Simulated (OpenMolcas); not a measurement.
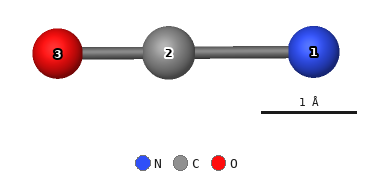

**Figure 1.** The structure (ball-and-stick view, seen on its broad side; atoms are numbered from 1 in the order of the input). Bond lengths as drawn: C–N 1.53 Å and C–O 1.17 Å.

**Single-point calculation of CNO**

System: CNO, multiplicity 2.
Method: HF/STO-3G, UHF (OpenMolcas 26.06).

A bond length was changed on purpose from its optimised value.

**What the program printed**
```
--- Start Module: gateway ---

                                              &GATEWAY

                       available to each process: 1.9 GB of memory, 1 thread

 Basis Set     1 Label: N.STO-3G
 Basis set is read from library:.
 basistype.tbl is not found

 Basis Set     2 Label: C.STO-3G
 Basis set is read from library:.
 basistype.tbl is not found

 Basis Set     3 Label: O.STO-3G
 Basis set is read from library:.
 basistype.tbl is not found

++    Symmetry information:
      ---------------------

                    Character Table for C1

                             E
                    a        1  x, y, xy, Rz, z, xz, Ry, yz, Rx, I
--

++    Basis set information:
      ----------------------

      Basis set label: N.STO-3G.........

      Electronic valence basis set:
      ------------------
      Associated Effective Charge   7.000000 au
      Associated Actual Charge      7.000000 au
      Nuclear Model: Point charge

      Shell  nPrim  nBasis  Cartesian Spherical Contaminant
         s       6       2        X
         p       3       1        X

      Basis set label: C.STO-3G.........

      Electronic valence basis set:
      ------------------
      Associated Effective Charge   6.000000 au
      Associated Actual Charge      6.000000 au
      Nuclear Model: Point charge

      Shell  nPrim  nBasis  Cartesian Spherical Contaminant
         s       6       2        X
         p       3       1        X

      Basis set label: O.STO-3G.........

      Electronic valence basis set:
      ------------------
      Associated Effective Charge   8.000000 au
      Associated Actual Charge      8.000000 au
      Nuclear Model: Point charge

      Shell  nPrim  nBasis  Cartesian Spherical Contaminant
         s       6       2        X
         p       3       1        X
--

++    Molecular structure info:
      -------------------------

                    ************************************************
                    **** Cartesian Coordinates / bohr, angstrom ****
                    ************************************************

     Center  Label                x              y              z                     x              y              z
        1      N1               2.293614       1.002286       1.372115              1.213728       0.530387       0.726092
        2      C2              -0.026078      -0.011338      -0.015685             -0.013800      -0.006000      -0.008300
        3      O3              -1.803555      -0.788205      -1.079034             -0.954400      -0.417100      -0.571000

                    ***************************************
                    *    InterNuclear Distances / bohr    *
                    ***************************************

               1 N1            2 C2            3 O3
    1 N1       0.000000
    2 C2       2.886935        0.000000
    3 O3       5.099095        2.212161        0.000000

                    *******************************************
                    *    InterNuclear Distances / angstrom    *
                    *******************************************

               1 N1            2 C2            3 O3
    1 N1       0.000000
    2 C2       1.527700        0.000000
    3 O3       2.698325        1.170625        0.000000

                    **************************************
                    *    Valence Bond Angles / degree    *
                    **************************************
                          Atom centers                 Phi
                      1 N1       2 C2       3 O3       180.00
--

            Nuclear Potential Energy             47.22888588 au

--- Stop Module: gateway /rc=_RC_ALL_IS_WELL_ ---

--- Start Module: seward ---

                                              &SEWARD

                       available to each process: 1.9 GB of memory, 1 thread

               SEWARD will generate:
                  Multipole Moment integrals up to order  2
                  Kinetic Energy integrals
                  Nuclear Attraction integrals (point charge)
                  One-Electron Hamiltonian integrals
                  Velocity integrals
                  Orbital angular momentum around (  0.0704   0.0308   0.0421 )
                  Velocity quadrupole around (  0.0704   0.0308   0.0421 )
                  Two-Electron Repulsion integrals

                   Integrals are discarded if absolute value <: 1.00E-14
                   Integral cutoff threshold is set to       <: 1.00E-16

            Nuclear Potential Energy             47.22888588 au

      Basis set specifications :
      Symmetry species         a
      Basis functions           15

--- Stop Module: seward /rc=_RC_ALL_IS_WELL_ ---

--- Start Module: scf ---

                                                &SCF

                       available to each process: 1.9 GB of memory, 1 thread

++    Input section:
      --------------

      Header of the integral files:

      Cartesian coordinates in angstrom:
      -----------------------------------------------------
      No.  Label        X            Y            Z
      -----------------------------------------------------
       1   N1         1.21372800   0.53038700   0.72609200
       2   C2        -0.01380000  -0.00600000  -0.00830000
       3   O3        -0.95440000  -0.41710000  -0.57100000
      -----------------------------------------------------
      Nuclear repulsion energy =   47.22888588
--

++    Orbital specifications:
      -----------------------

      Symmetry species               1
                                     a
      Frozen orbitals                0
      Occupied orbitals alpha       11
      Occupied orbitals beta        10
      Secondary orbitals alpha       4
      Secondary orbitals beta        5
      Deleted orbitals               0
      Total number of orbitals      15
      Number of basis functions     15
--

      Molecular charge                           0.000

++    Optimization specifications:
      ----------------------------

      SCF Algorithm: Conventional USCF
      D(i)-D(i-1) density differences are used
      Number of density matrices in core                 5
      Maximum number of NDDO SCF iterations            400
      Maximum number of HF SCF iterations              400
      Threshold for SCF energy change             1.00E-10
      Threshold for density matrix                1.00E-07
      Threshold for Fock matrix                   1.00E-07
      Threshold for linear dependence             1.00E-09
      Threshold at which DIIS is turned on        1.50E-01
      Maximum depth in the DIIS procedure                5
      Maximum depth in the BFGS Hessian update          30
      Threshold at which QNR/C2DIIS is turned on  7.50E-02
      Threshold for Norm(delta) (QNR/C2DIIS)      1.00E-05
      All orbitals punched on: UHFORB
--

      Input vectors read from INPORB
      Orbital file label: *Guess orbitals

++ Convergence information
                               UHF SCF        iterations: Energy and convergence statistics

Iter     Tot. SCF        One-elec.       Two-elec.     Energy      Max Dij or  Max Fij      DNorm      TNorm      AccCon     Time
         Energy          Energy          Energy        Change      Delta Norm                                                in Sec.
   1  -164.408447218  -319.257617604   107.620284509   0.00E+00    7.00E-01*   2.54E-01*    6.71E+00   4.08E+01   None         0.
   2  -164.561002538  -320.122750138   108.332861723  -1.53E-01*   2.87E-01*   1.63E-01*    2.96E+00   4.12E+01   EDIIS        0.
   3  -164.820832630  -319.404090492   107.354371986  -2.60E-01*   2.39E-01*   8.99E-02*    8.82E-01   4.09E+01   EDIIS        0.
   4  -164.835176413  -319.883149871   107.819087582  -1.43E-02*   1.51E-01*   5.32E-02*    7.49E-01   4.10E+01   EDIIS        0.
   5  -164.846440458  -319.587624432   107.512298098  -1.13E-02*   9.73E-02*   3.37E-02*    3.75E-01   4.09E+01   EDIIS        0.
   6  -164.849276602  -319.764237667   107.686075189  -2.84E-03*   4.63E-02*   1.62E-02*    2.72E-01   4.10E+01   c2DIIS       0.
   7  -164.850898642  -319.681235758   107.601451239  -1.62E-03*   5.17E-02*   8.45E-03*    1.04E-01   4.10E+01   QNRc2DIIS    0.
   8  -164.851632002  -319.710516994   107.629999116  -7.33E-04*   2.24E-01*   8.82E-03*    8.27E-02   4.10E+01   QNRc2DIIS    0.
   9  -164.853534737  -319.743598253   107.661177640  -1.90E-03*   1.63E-01*   1.37E-02*    3.42E-01   4.10E+01   QNRc2DIIS    0.
  10  -164.854700556  -319.759636026   107.676049594  -1.17E-03*   6.59E-01*   1.72E-02*    2.42E-01   4.10E+01   QNRc2DIIS    0.
  11  -164.846850272  -319.874666553   107.798930405   7.85E-03*   1.06E+00*   5.45E-02*    9.84E-01   4.10E+01   QNRc2DIIS    0.
  12  -164.850604202  -319.681836271   107.602346192  -3.75E-03*   7.55E-02*   1.13E-02*    1.58E+00   4.10E+01   QNRc2DIIS    0.
  13  -164.851843684  -319.696342545   107.615612984  -1.24E-03*   2.75E-01*   9.90E-03*    1.22E-01   4.10E+01   QNRc2DIIS    0.
  14  -164.849144011  -319.699919371   107.621889483   2.70E-03*   3.69E-01*   7.58E-03*    4.27E-01   4.10E+01   QNRc2DIIS    0.
  15  -164.853361099  -319.699218849   107.616971874  -4.22E-03*   4.52E-02*   9.25E-03*    5.55E-01   4.10E+01   QNRc2DIIS    0.
  16  -164.853889279  -319.713963363   107.631188208  -5.28E-04*   1.13E+00*   7.93E-03*    6.87E-02   4.10E+01   QNRc2DIIS    0.
  17  -164.847049063  -319.953125152   107.877190213   6.84E-03*   8.41E-01*   6.93E-02*    1.68E+00   4.11E+01   QNRc2DIIS    0.
  18  -164.857551261  -319.759748880   107.673311742  -1.05E-02*   5.79E-02*   8.60E-03*    1.28E+00   4.10E+01   QNRc2DIIS    0.
  19  -164.858402292  -319.723770124   107.636481956  -8.51E-04*   1.92E-01*   1.31E-02*    8.79E-02   4.10E+01   QNRc2DIIS    0.
  20  -164.860963008  -319.714047919   107.624199035  -2.56E-03*   8.99E-02*   1.82E-02*    2.95E-01   4.10E+01   QNRc2DIIS    0.
  21  -164.862182037  -319.801823577   107.710755664  -1.22E-03*   8.64E-02*   1.04E-02*    1.39E-01   4.10E+01   QNRc2DIIS    0.
  22  -164.863592796  -319.808391920   107.715913247  -1.41E-03*   4.03E-02*   1.08E-02*    1.34E-01   4.10E+01   QNRc2DIIS    0.
  23  -164.863234646  -319.780833679   107.688713157   3.58E-04*   2.15E-01*   1.12E-02*    6.27E-02   4.10E+01   QNRc2DIIS    0.
  24  -164.865473245  -319.856079907   107.761720787  -2.24E-03*   2.77E-01*   1.66E-02*    3.34E-01   4.10E+01   QNRc2DIIS    0.
  25  -164.866587141  -319.725446324   107.629973307  -1.11E-03*   4.38E-01*   2.40E-02*    4.24E-01   4.10E+01   QNRc2DIIS    0.
  26  -164.866268191  -319.850914723   107.755760655   3.19E-04*   4.03E-01*   2.30E-02*    7.00E-01   4.11E+01   QNRc2DIIS    0.
  27  -164.868944140  -319.815017582   107.717187566  -2.68E-03*   2.80E-02*   4.44E-03*    6.42E-01   4.10E+01   QNRc2DIIS    0.
  28  -164.869119597  -319.815993260   107.717987786  -1.75E-04*   4.68E-02*   3.65E-03*    4.38E-02   4.10E+01   QNRc2DIIS    0.
  29  -164.869325758  -319.817611817   107.719400183  -2.06E-04*   3.20E-02*   2.77E-03*    7.33E-02   4.10E+01   QNRc2DIIS    0.
  30  -164.869420326  -319.817575089   107.719268886  -9.46E-05*   6.76E-02*   2.44E-03*    4.91E-02   4.10E+01   QNRc2DIIS    0.
  31  -164.869411992  -319.809757136   107.711459267   8.33E-06*   5.15E-02*   3.30E-03*    1.04E-01   4.10E+01   QNRc2DIIS    0.
  32  -164.869548787  -319.810534788   107.712100125  -1.37E-04*   2.43E-02*   1.24E-03*    7.85E-02   4.10E+01   QNRc2DIIS    0.
  33  -164.869565001  -319.812567981   107.714117104  -1.62E-05*   2.42E-03*   2.98E-04*    3.86E-02   4.10E+01   QNRc2DIIS    0.
  34  -164.869565556  -319.811429765   107.712978332  -5.55E-07*   1.90E-03*   1.97E-04*    3.92E-03   4.10E+01   QNRc2DIIS    0.
  35  -164.869565750  -319.811392309   107.712940682  -1.94E-07*   9.64E-04*   7.58E-05*    3.18E-03   4.10E+01   QNRc2DIIS    0.
  36  -164.869565796  -319.811390069   107.712938397  -4.59E-08*   1.65E-04*   2.84E-05*    1.60E-03   4.10E+01   QNRc2DIIS    0.
  37  -164.869565800  -319.811380032   107.712928355  -4.14E-09*   8.22E-05*   8.21E-06*    3.22E-04   4.10E+01   QNRc2DIIS    0.
  38  -164.869565801  -319.811374585   107.712922908  -5.91E-10*   9.25E-06    2.10E-06*    1.58E-04   4.10E+01   QNRc2DIIS    0.
  39  -164.869565801  -319.811375732   107.712924054  -2.88E-11    8.22E-06    1.32E-06*    1.53E-05   4.10E+01   QNRc2DIIS    0.
  40  -164.869565801  -319.811377906   107.712926228  -9.78E-12    2.31E-06    3.11E-07*    1.24E-05   4.10E+01   QNRc2DIIS    0.
  41  -164.869565801  -319.811378004   107.712926327  -5.12E-13    5.17E-07    7.89E-08     3.36E-06   4.10E+01   QNRc2DIIS    0.

       Convergence after  41 Iterations
--

 *****************************************************************************************************************************
 *                                             SCF/KS-DFT Program, Final results                                             *
 *                                                       Final Results                                                       *
 *****************************************************************************************************************************

::    Total SCF energy                               -164.8695658010
      One-electron energy                            -319.8113780042
      Two-electron energy                             107.7129263270
      Nuclear repulsion energy                         47.2288858762
      Kinetic energy (interpolated)                   163.5353762660
      Virial theorem                                    1.0081584154
      Total spin, S(S+1)                                1.6730189307
      Total spin, S                                     0.8867295810
      Max non-diagonal density matrix element           0.0000003285
      Max non-diagonal Fock matrix element              0.0000000771

      All orbitals with orbital energies smaller than  E(LUMO)+0.5 are printed

++    Molecular orbitals:
      -------------------

      Title: UHF orbitals (alpha)

      Molecular orbitals for symmetry species 1: a

          Orbital            1         2         3         4         5         6         7         8         9        10
          Energy          -20.3938  -15.4273  -11.0808   -1.4115   -1.1350   -0.6563   -0.5796   -0.5344   -0.5321   -0.4902
          Occ. No.          1.0000    1.0000    1.0000    1.0000    1.0000    1.0000    1.0000    1.0000    1.0000    1.0000

          Orbital           11        12        13        14
          Energy           -0.4563    0.3483    0.3756    0.4026
          Occ. No.          1.0000    0.0000    0.0000    0.0000

--

      All orbitals with orbital energies smaller than  E(LUMO)+0.5 are printed

++    Molecular orbitals:
      -------------------

      Title: UHF orbitals (beta)

      Molecular orbitals for symmetry species 1: a

          Orbital            1         2         3         4         5         6         7         8         9        10
          Energy          -20.3850  -15.3821  -11.1193   -1.3866   -0.9483   -0.6555   -0.6166   -0.4864   -0.4691   -0.2394
          Occ. No.          1.0000    1.0000    1.0000    1.0000    1.0000    1.0000    1.0000    1.0000    1.0000    1.0000

          Orbital           11        12        13        14
          Energy            0.2193    0.2943    0.3978    0.4209
          Occ. No.          0.0000    0.0000    0.0000    0.0000

--

++    Molecular charges:
      ------------------

      Mulliken charges per centre and basis function type
      ---------------------------------------------------

                            N1                      C2                      O3
                     alpha        beta       alpha        beta       alpha        beta
      1s           1.9710      1.9389      1.4488      1.6724      1.9387      1.9240
      2px          0.7284      0.2883      0.3066      0.5955      0.7336      0.7509
      2pz          0.8838      0.1929      0.2513      0.7249      0.7821      0.7816
      2py          0.9225      0.0698      0.2139      0.6446      0.8194      0.4161
      Total        4.5057      2.4900      2.2206      3.6374      4.2737      3.8726
      Total              6.9956                  5.8581                  8.1463

      Charge            0.0044                  0.1419                 -0.1463

      Total electronic charge=   21.000000

      Total            charge=   -0.000000
--

++    Molecular orbitals:
      -------------------

      Title: Natural orbitals

      Molecular orbitals for symmetry species 1: a

          Orbital            1         2         3         4         5         6         7         8         9        10
          Energy          -20.3889  -15.4025  -11.0959   -1.1340   -0.7855   -0.5515   -0.9584   -0.7077   -0.4831   -0.2265
          Occ. No.          2.0000    2.0000    2.0000    2.0000    2.0000    2.0000    1.9990    1.9700    1.8897    1.5885

          Orbital           11        12        13        14        15
          Energy           -0.1158    0.1895    0.3035    0.4114    1.1054
          Occ. No.          1.0000    0.4115    0.1103    0.0300    0.0010

--

++    Molecular properties:
      ---------------------

      Charge (e):
                      =   -0.0000
      Dipole Moment (debye):
      Origin of the operator (angstrom)=    0.0373    0.0163    0.0223
                   X=  1.1698E-01               Y=  5.1188E-02               Z=  6.9960E-02           Total=  1.4560E-01
      Quadrupole Moment (debye*angstrom):
      Origin of the operator (angstrom)=    0.0373    0.0163    0.0223
                  XX= -1.6494E+01              XY= -1.1657E+00              XZ= -1.3767E+00              YY= -1.3812E+01
                  YZ= -9.8421E-01              ZZ= -1.4807E+01
      In traceless form (debye*angstrom)
                  XX= -2.1845E+00              XY= -1.7486E+00              XZ= -2.0650E+00              YY=  1.8383E+00
                  YZ= -1.4763E+00              ZZ=  3.4617E-01
--

--- Stop Module: scf /rc=_RC_ALL_IS_WELL_ ---
--- Module scf spent 1 second ---

.##################.
.# Happy landing! #.
.##################.

    Timing: Wall=2.12 User=1.57 System=0.47
```

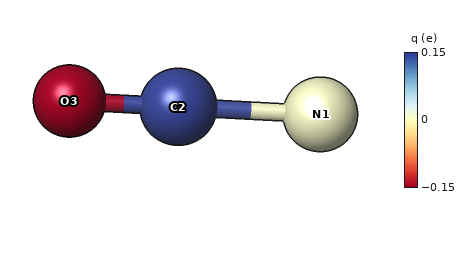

**Figure 2.** Mulliken charges, as the colour of each atom (ball-and-stick view, seen at a tilt; atoms are numbered from 1 in the order of the input). By element: N 0.00, C +0.14 and O −0.15 e.

This output came from the following input.

**Input file**
```
* CNO Hartree-Fock
&GATEWAY
BasLib
$CurrDir
Coord
3
angstrom
N        1.213728       0.530387       0.726092
C       -0.013800      -0.006000      -0.008300
O       -0.954400      -0.417100      -0.571000
Basis
STO-3G
Group
NoSym
&SEWARD
&SCF
UHF
Spin
2
Thresholds
1e-10 1e-07 1e-07 1e-05
PrOrbitals
1 1
```

Launch command:
```bash
export MOLCAS_MEM=1860
pymolcas mol.inp > mol.log
```

**Results in brief**

```json
{"quantity": "outcome", "value": "converged"}
{"quantity": "total energy", "value": "−164.869566 hartree"}
{"quantity": "basis functions", "value": "15"}
{"quantity": "⟨S²⟩", "value": "1.673"}
{"quantity": "dipole moment", "value": "0.15 debye"}
{"quantity": "hardware", "value": "1 thread of Arm Neoverse V1, 24 GiB of memory available, shared host"}
{"quantity": "wall time", "value": "2.4 s"}
{"quantity": "peak memory", "value": "0.37 GiB"}
```

**Remarks**

The record of the run, not the program, notes: spin contamination. ⟨S²⟩ is 1.67 against 0.75 for a pure state: the solution is spin-contaminated.
